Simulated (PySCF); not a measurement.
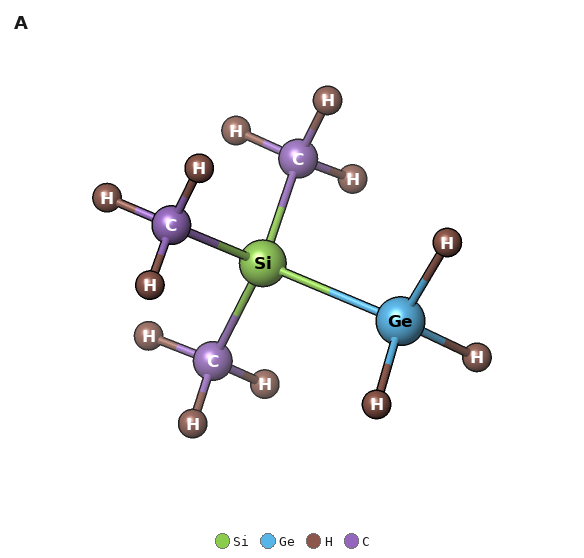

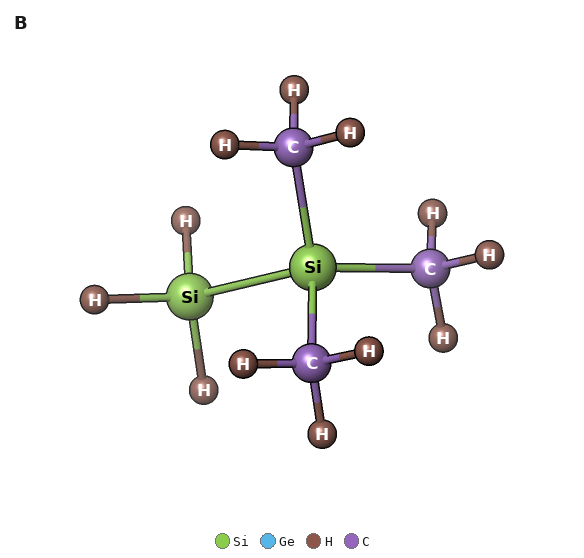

Two related species, optimised with PBE0-D3(BJ)/def2-SVP; properties computed with PySCF 2.14.0. Both: charge 0, singlet.

> Identify both.

A is Si(GeH3)Me3, B is Si(SiH3)Me3 (C[Si](C)(C)[SiH3]).

Compare them. With CAM-B3LYP/def2-SVPD: dipole moment (D), HOMO–LUMO gap (eV), HOMO energy (Kohn–Sham orbital) (eV), lowest vertical singlet excitation (eV), mean static polarisability (bohr³).

| quantity | A | B |
| --- | --- | --- |
| dipole moment (D) | 1.42 | 1.21 |
| HOMO–LUMO gap (eV) | 9.65 | 9.85 |
| HOMO energy (Kohn–Sham orbital) (eV) | −8.75 | −8.82 |
| lowest vertical singlet excitation (eV) | 6.95 | 7.14 |
| mean static polarisability (bohr³) | 99.6 | 95.9 |

Each is one conformer, and no frequency run is at hand to confirm it as a minimum.

Wall times with 17 atoms in the input: TDDFT CAM-B3LYP/def2-SVPD (2 runs), 1.7 to 2.6 min each; PBE0-D3(BJ)/def2-SVP geometry optimisation (2 runs), 2.2 to 2.7 min each. They ran on one thread of Intel Xeon at 2.5 GHz. This isn't a like-for-like benchmark. The hosts were shared with other jobs.
